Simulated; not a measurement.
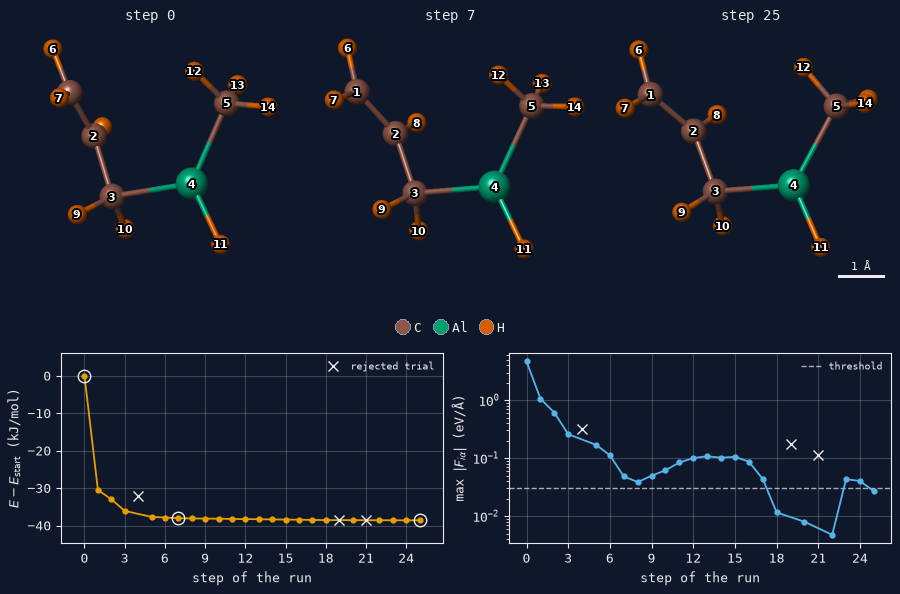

Frames of a relaxation of C$_{4}$H$_{9}$Al (coarse preliminary run), marked on the history of the run. Style: ball-and-stick. Shown from a free direction.

The start comes from a force field.

The calculation used RKS PBE-D4/def2-SVP. Settings: force threshold 0.03 eV/Å; at most 200 steps.

### Describe the path.

The largest move after the best rigid fit is that of H7, 0.80 Å. Largest moves by element: H 0.80 Å, C 0.42 Å, Al 0.06 Å. Some distances before and after: C1–C2 1.288 → 1.349 Å, C3–Al4 2.047 → 1.992 Å, C5–H13 1.062 → 1.115 Å, Al4–H11 1.653 → 1.609 Å. Among the angles between lasting bonds that change: H9–C3–H10 112.8° → 105.9°, H13–C5–H14 113.2° → 106.6°, C3–C2–H8 121.0° → 115.7°. Among other motions, groups turn about Al4–C5 by about 30°, C2–C3 by about 25°. Over 22 accepted moves (25 points after the start) the energy falls by 38.6 kJ/mol. The largest force component goes from 4.7 to 0.027 eV/Å. The line search rejected the trial steps at points 4, 19, 21 of the run, counted from 0. The forces were under the threshold at step 18 (counted from 0), but the run went on from there. From step 0 to 7: H7 moves most (0.58 Å), energy −38.0 kJ/mol. From step 7 to 25: H13 moves most (0.67 Å), energy −0.57 kJ/mol.

```csv
step,"E − E(0), kJ/mol","largest force component, eV/Å",note
0,0.00,4.6657,
1,-30.46,1.0629,
2,-32.97,0.6104,
3,-36.07,0.2590,
4,-32.15,0.3199,rejected
5,-37.68,0.1696,
6,-37.84,0.1121,
7,-38.03,0.0483,
8,-38.08,0.0386,
9,-38.13,0.0497,
10,-38.17,0.0618,
11,-38.22,0.0841,
12,-38.27,0.1003,
13,-38.31,0.1078,
14,-38.35,0.1018,
15,-38.39,0.1054,
16,-38.43,0.0870,
17,-38.49,0.0438,
18,-38.53,0.0115,
19,-38.43,0.1730,rejected
20,-38.55,0.0080,
21,-38.53,0.1152,rejected
22,-38.57,0.0048,
23,-38.58,0.0434,
24,-38.59,0.0402,
25,-38.60,0.0268,
```

The run behind this (14 atoms in its input) took 22 s (wall time) on 4 threads of Intel Xeon Platinum 8488C. Command: `dft run in.yaml --threads 4 --pin off --events-out ev --progress --plain --max-ram 10444MiB`. The host was shared, and the program was a development build.
